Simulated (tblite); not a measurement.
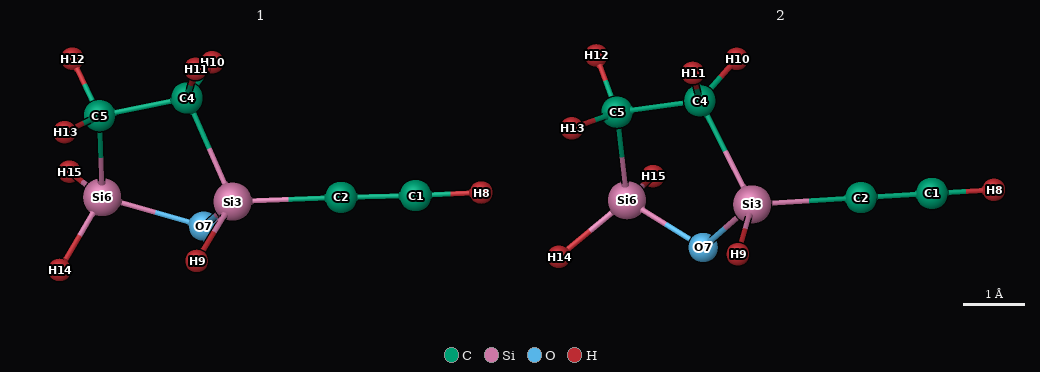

Two geometries of C₄H₈OSi₂, drawn at one scale. One is the start of a relaxation, the other its converged end. A ball-and-stick model, seen at a tilt.

These are results of tblite 0.8.0, GFN2-xTB geometry optimisation, gas phase, not measurements. 

Which of the two is the end point?

Structure 2 is the relaxed one. The atom that moves furthest after the best rigid fit is H15 (1.06 Å). By element the largest moves are H 1.06 Å, O 0.90 Å, C 0.49 Å, Si 0.39 Å. Among the contacts that change: Si6–O7 1.741 → 1.638 Å, Si3–O7 1.735 → 1.643 Å, C2–Si3 1.790 → 1.849 Å, Si3–C4 1.865 → 1.910 Å. Bond angles that change, for instance: Si3–O7–Si6 97.8° → 120.0°, C5–Si6–O7 105.4° → 98.4°, H10–C4–H11 113.1° → 106.4°. Among other motions, torsion angles change about Si3–O7 by about 40°, Si6–O7 by about 40°, Si3–C4 by about 35°. The energy falls by 20.7 kcal/mol in 79 geometry steps. Cost: 0.96 s on 1 thread of Arm Neoverse N1 (shared host).
